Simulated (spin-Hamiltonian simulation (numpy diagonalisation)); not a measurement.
# Magnetometry of isolated spins: Ni²⁺

Computed from a spin Hamiltonian for Ni²⁺ in a powder, as isolated centres without exchange between them. Spin S = 1; g = 2.1365, 2.1561 and 2.1298 along x, y and z; D = 1530 MHz. χ is taken as moment over field at 0.1 T.

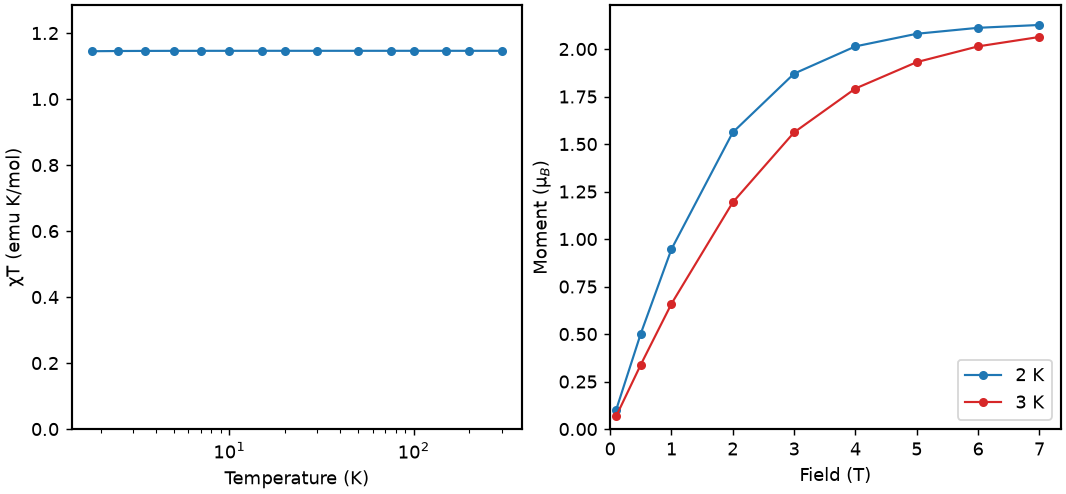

At 300 K χT is 1.146 emu K/mol, an effective moment of 3.03 μ_B. Free spins with S = 1 and these g values give the same: N_A μ_B² g² S(S + 1)/3k_B = 1.146. Down to 1.8 K it stays within 1 % of that value: Curie's law holds. At 2 K and 7 T the moment is 2.13 μ_B, close to the saturation value g S = 2.14 μ_B.
